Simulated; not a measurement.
# Li$_{5}$Ga$_{3}$: single-point calculation

System: Li$_{5}$Ga$_{3}$ (Pm-3m, 8 atoms in the cell).
Method: DFT PBE, scalar-relativistic, plane waves, PAW, no spin polarisation.

The structure was made by a generator, so it may or may not be a known phase. Figures and captions count atoms from 1; the log counts them from 0 in places.

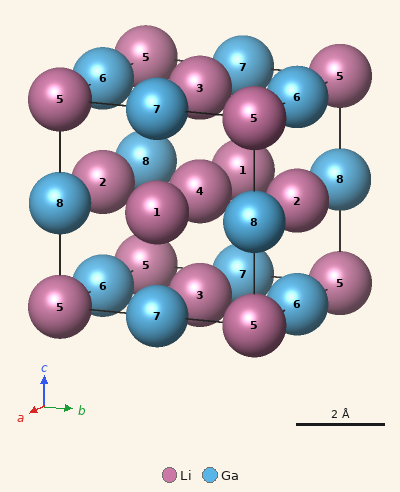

Fig. 1: The input geometry (spheres-only view of the cell of the calculation, seen slightly off an axis; atoms are numbered from 1 in the order of the input). An atom can appear more than once, as a periodic image.

## Input
```yaml
crystal:
  lattice:
    - [4.86655901, 0.0, 0.0]
    - [0.0, 4.86655901, 0.0]
    - [0.0, 0.0, 4.86655901]
  atoms:
    - { symbol: Li, position: [0.0, 0.5, 0.5] }
    - { symbol: Li, position: [0.5, 0.0, 0.5] }
    - { symbol: Li, position: [0.5, 0.5, 0.0] }
    - { symbol: Li, position: [0.5, 0.5, 0.5] }
    - { symbol: Li, position: [0.0, 0.0, 0.0] }
    - { symbol: Ga, position: [0.5, 0.0, 0.0] }
    - { symbol: Ga, position: [0.0, 0.5, 0.0] }
    - { symbol: Ga, position: [0.0, 0.0, 0.5] }
basis:
  ecutwfc: 420
kpoints:
  mp_grid: { grid: [4, 4, 4] }
hamiltonian:
  xc: pbe
scf:
  occupations: { method: gaussian, width: 0.1 }
  lower_state_search: "off"
output:
  forces: true
  stress: true
  eigenvalues: true
```

Run on 1 thread of AMD EPYC (Zen 5), 16 GiB of memory available, shared host.

Launched with:
```bash
dft run input.yaml --threads 1 --pin off --max-ram 2560MiB --backend cpu --events-out ev --progress --plain --runs-dir out
```

## Output
```
Engine: dft, x86_64-unknown-linux-gnu
Pseudopotentials: kind: paw
Pseudopotential: Li, paw, valence charge 3, recommended cutoff 420 eV (normal), Li.paw
Pseudopotential: Ga, paw, valence charge 13, recommended cutoff 420 eV (normal), Ga.paw
Functional definition: PBE
  parameter kappa = 0.804
  parameter beta = 0.06672455060314922
  exchange = pbe_x(kappa = kappa, mu = beta*pi^2/3)
  correlation = pbe_c(beta = beta)
Crystal: 8 atoms, lattice volume = 115.257 Å³
Basis set: ecut = 420 eV, 2301 PW (Γ), exchange–correlation on 72×72×72 points (8 copies of the dense FFT grid, shifted against one another)
Bands: 35, of which v1, the nominal top of the filled ones, is band 27 counted from 1 (26 counted from 0)
Symmetry: 48 space group operations
Space group: Pm-3m (ITA 221), of the structure as read, at distance tolerance 4.9e-5 Å
k-points: 10 of 64
Non-local potential: Li, projectors of the file, l = 0: 3, l = 1: 2, l = 2: 1
Non-local potential: Ga, projectors of the file, l = 0: 2, l = 1: 2, l = 2: 3, l = 3: 1
PAW form: soft (Blöchl's): semilocal exchange-correlation on the pseudo side does not see the compensation charge
PAW one-centre angular grid: Li, 110 points (default); XC on 64 Gauss nodes
PAW one-centre angular grid: Ga, 590 points (default); XC on 64 Gauss nodes
Initial density: superposition of atomic densities (neutral atoms: chi_scale 0, normalization atom), corrected by the library's trained network
Initial wavefunctions: pseudopotential atomic-orbital guess
Functional: x = pbe(κ = 0.804, μ = 0.2195149727645171), c = pbe(β = 0.06672455060314922)
SCF iter   1: F=—  HF=-12371.408875 eV  |F-HF|=—  |Δ(HF+E_count)|=         —  Δρ=1.53e-3  dr2=4.34e-3  ethr=1.77e-3  ⟨swp⟩=6.6  Hψ=1424  notcnv=0  defer=2
preconditioner: auto → Resta (q_TF=auto, 2.404 Å⁻¹)  ε∞=3.6  [insulator: Δε(μ)=0.267 eV  Ē_g=14.110 eV  σ=0.100 eV  W_gap=0.52  n_scr=26 (ndim 8)  ℏωp=22.9 eV  f_vac=0.000  D(μ)=1.22/eV (n_scr^D=6)  ε∞_Penn≈3.6]
SCF iter   2: F=—  HF=-12371.406271 eV  |F-HF|=—  |Δ(HF+E_count)|=   2.60e-3  Δρ=1.02e-3  dr2=1.92e-3  ethr=8.04e-6  ⟨swp⟩=1.1  Hψ=432  notcnv=0  defer=2
SCF iter   3: F=—  HF=-12371.406338 eV  |F-HF|=—  |Δ(HF+E_count)|=   6.66e-5  Δρ=7.31e-4  dr2=4.34e-4  ethr=3.55e-6  ⟨swp⟩=2.0  Hψ=552  notcnv=0
automatic band count: iteration 3 solves 34 bands in place of 35: the levels show a gap, and the empty bands left out lie too high to hold charge; the band table lists the bands solved (type scf.n_extra_bands for more)
SCF iter   4: F=—  HF=-12371.405857 eV  |F-HF|=—  |Δ(HF+E_count)|=   4.81e-4  Δρ=1.53e-4  dr2=2.64e-5  ethr=8.04e-7  ⟨swp⟩=2.0  Hψ=531  notcnv=0
SCF iter   5: F=—  HF=-12371.405933 eV  |F-HF|=—  |Δ(HF+E_count)|=   7.58e-5  Δρ=5.00e-5  dr2=3.39e-6  ethr=4.89e-8  ⟨swp⟩=2.0  Hψ=547  notcnv=0
SCF iter   6: F=-12371.405932 eV  HF=-12371.405932 eV  |F-HF|=3.74e-8  |Δ(HF+E_count)|=   3.23e-7  Δρ=7.36e-6  dr2=5.24e-8  ethr=1.85e-10  ⟨swp⟩=6.7  Hψ=1503  notcnv=0
SCF 1 converged in 6 iterations: F = -12371.405932 eV  dr2 = 5.24e-8
  greatest PAW one-centre occupation: 1.000 electrons in one spin orbital (limit 2), on the Li atom at site 4 (counted from 0), in its partial waves of l = 0
```

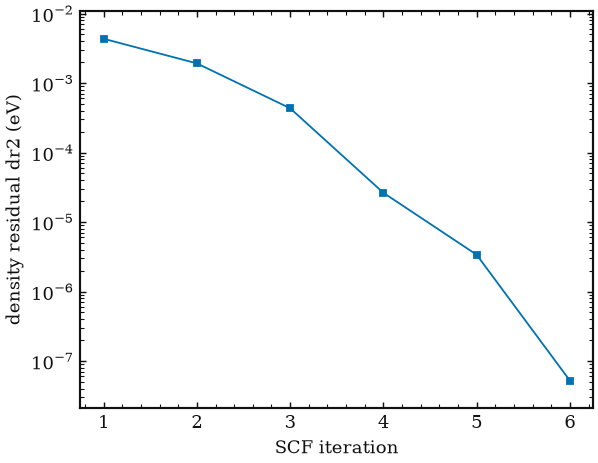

Fig. 2: Convergence of the self-consistent field: density residual dr2 against the SCF iteration. The residual falls at every step.

```
SCF converged after 6 iterations
Free energy (F): -12371.405932 eV
Harris-Foulkes:  -12371.405932 eV  (|F-HF|=3.74e-8)
Internal energy: -12371.400110 eV  (E = F + TS)
E sigma→0 (E₀):  -12371.403021 eV
Entropy (-TS):   -0.005823 eV (-0.728 meV/atom)
Fermi energy:    6.392460 eV
--- Per-component energies (eV) ---
  E_band       = -609.550475
  E_kinetic    = 463.386472
  E_local      = -6783.479508  (includes V_loc(G=0)·N_el)
  E_nonlocal   = 1095.855043
  E_hartree    = 3065.908927
  E_xc         = -266.398654
  E_vxc        = -249.446471  (∫ρ·V_xc dr)
  E_paw        = -6054.687322  (= ΣΔE_a)
  E_vpaw       = -1267.668065  (= ΣTr[D̂ρ^β])
  E_aug_tail   = -0.000135  (compensation charges beyond the density's cutoff)
  E_ewald      = -3891.984934
  E_smearing   = -0.005823  (= −TS)
  E_closure    = -0.000000  (closes the sum)
  Σ components = -12371.405932   (vs F -12371.405932, Δ=0.00e0)
--- Forces (eV/Å), atoms counted from 1 ---
  atom   1  Li     0.00000000    -0.00000000     0.00000000
  atom   2  Li    -0.00000000    -0.00000000     0.00000000
  atom   3  Li     0.00000000    -0.00000000    -0.00000000
  atom   4  Li     0.00000000    -0.00000000    -0.00000000
  atom   5  Li    -0.00000000     0.00000000     0.00000000
  atom   6  Ga     0.00000000    -0.00000000     0.00000000
  atom   7  Ga     0.00000000    -0.00000000     0.00000000
  atom   8  Ga     0.00000000     0.00000000     0.00000000
  max |Σ_I F_I| component: 5.14e-29 eV/Å
--- Stress (GPa, compression-positive) ---
        9.773502      -0.000000       0.000000
       -0.000000       9.773502       0.000000
        0.000000       0.000000       9.773502
  P = ⅓ Tr σ = 9.7735 GPa (97.735 kbar)
--- Band table (eV; the first three rows and the last of 10) ---
  k-point 0: bands = ["-40.7202", "-39.7973", "-39.7951", "-39.7951", "-39.6098", "-8.3953", "-8.3709", "-8.3709", "-8.3709", "-8.3597", "-8.3597", "-8.3241", "-8.3241", "-8.2943", "-8.2943", "-8.2943", "-8.2927", "-8.2445", "-8.2445", "-8.2445", "-2.1187", "2.4880", "2.4880", "3.3535", "3.3535", "3.3535", "7.8418", "7.8418", "7.8418", "8.1184", "8.7615", "8.7615", "8.7615", "12.1859"]
  k-point 1: bands = ["-40.7197", "-39.7972", "-39.7957", "-39.7950", "-39.6097", "-8.3876", "-8.3684", "-8.3613", "-8.3545", "-8.3545", "-8.3519", "-8.3357", "-8.3249", "-8.3028", "-8.2967", "-8.2956", "-8.2956", "-8.2634", "-8.2634", "-8.2445", "-1.8417", "0.7895", "2.4479", "3.7466", "3.7466", "5.2045", "6.7817", "6.7817", "7.8251", "8.3050", "8.7601", "8.7601", "8.9741", "11.8038"]
  k-point 2: bands = ["-40.7192", "-39.7970", "-39.7964", "-39.7949", "-39.6097", "-8.3732", "-8.3657", "-8.3630", "-8.3541", "-8.3367", "-8.3288", "-8.3194", "-8.3194", "-8.3173", "-8.3080", "-8.3080", "-8.2993", "-8.2899", "-8.2899", "-8.2445", "-1.2946", "-0.3713", "2.4087", "4.6177", "4.6177", "5.3226", "5.3226", "6.1330", "7.8097", "8.2747", "9.4295", "9.4295", "10.5031", "10.5031"]
  k-point 9: bands = ["-40.7171", "-39.7967", "-39.7967", "-39.7967", "-39.6094", "-8.3723", "-8.3723", "-8.3723", "-8.3689", "-8.3689", "-8.3689", "-8.3408", "-8.3176", "-8.3176", "-8.3176", "-8.2839", "-8.2839", "-8.2663", "-8.2663", "-8.2663", "0.2218", "0.2218", "0.2218", "3.4414", "3.9731", "3.9731", "3.9731", "5.3434", "11.9436", "11.9436", "11.9841", "11.9841", "11.9841", "13.6678"]
```

## Summary

| quantity | value |
| --- | --- |
| outcome | converged |
| space group (tolerance 0.01 Å) | Pm-3m (221) |
| electrons treated | 54 |
| free energy | −12371.4059 eV |
| Fermi energy | 6.392 eV |
| gap on the k-point mesh | none (metallic) |
| pressure | 9.77 GPa |
| largest force (length of the vector) | under 0.001 eV/Å |
| wall time | 0.83 s |
| peak memory | 0.41 GiB |

## Remarks

The cell is under a pressure of 9.8 GPa at this level, so it is not at its equilibrium volume.
